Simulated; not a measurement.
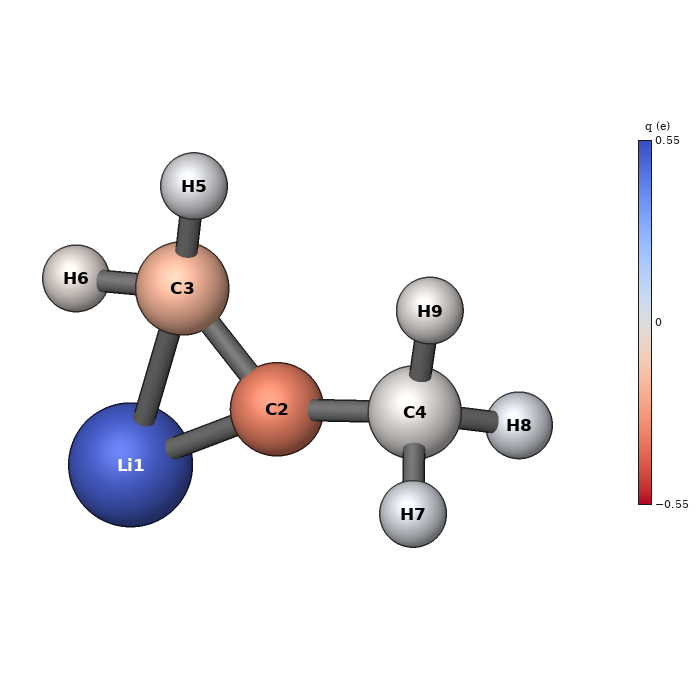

Atoms are coloured by their Mulliken charges. The computed structure is the end point of a PBE-D4/def2-SVP optimisation. No frequency run is at hand to confirm it as a minimum. Level of theory: RKS PBE-D4/def2-SVP.

Question: Which atom carries the highest charge (most positive or least negative)?

Answer: Li1 (0.50 e).

Question: And the lowest?

Answer: C2 (−0.33 e).

Give the Mulliken charges atom by atom.

```json
{"atom": "Li1", "value (e)": "0.50"}
{"atom": "C2", "value (e)": "−0.33"}
{"atom": "C3", "value (e)": "−0.19"}
{"atom": "C4", "value (e)": "−0.01"}
{"atom": "H5", "value (e)": "0.01"}
{"atom": "H6", "value (e)": "−0.03"}
{"atom": "H7", "value (e)": "0.02"}
{"atom": "H8", "value (e)": "0.02"}
{"atom": "H9", "value (e)": "−0.01"}
```

Mulliken values depend strongly on the basis set and can even reverse the polarity of a bond.

Time and hardware: the run behind this (9 atoms in its input) took 25 s of wall time on 2 threads of Arm Neoverse V1. Command: `dft run in.yaml --threads 2 --pin off --events-out ev --progress --plain --max-ram 4352MiB`. The host was shared, so the time is rough. The program was a development build.
